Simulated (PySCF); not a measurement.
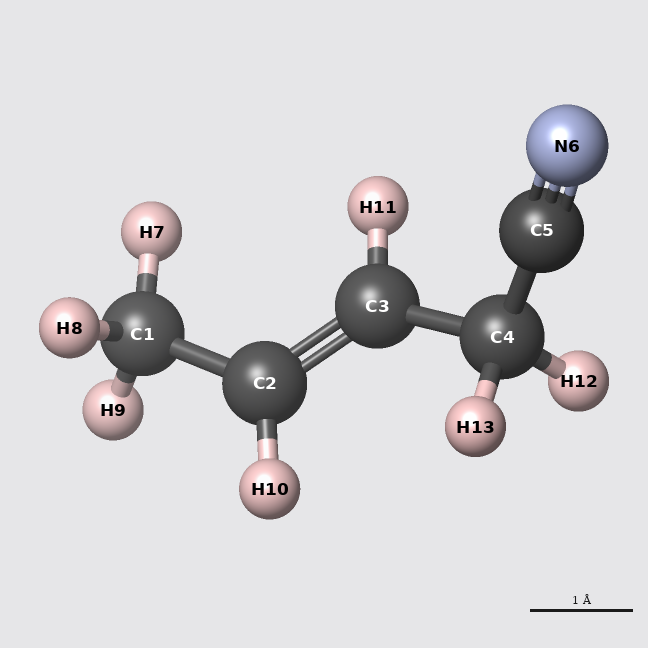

Orthographic view with a scale bar. Geometry: a distorted geometry made from a computed GFN2-xTB structure, not a minimum.

Give an XYZ file in the frame of the picture: x to the right, y up, z towards the viewer, origin at the mean of the atomic positions.

```xyz
13
C5H7N
C   -1.95  -0.10  -1.06
C   -0.75  -0.59  -0.33
C    0.36   0.17  -0.16
C    1.58  -0.13   0.62
C    1.97   0.92   1.56
N    2.22   1.75   2.29
H   -1.86   0.90  -1.54
H   -2.67  -0.04  -0.21
H   -2.24  -0.85  -1.81
H   -0.70  -1.62   0.04
H    0.36   1.15  -0.62
H    2.33  -0.56  -0.04
H    1.32  -1.01   1.28
```

Timing: the PBE0/pcSseg-1 NMR shielding run behind this (13 atoms in its input) took 12 s on one thread (processor not recorded).
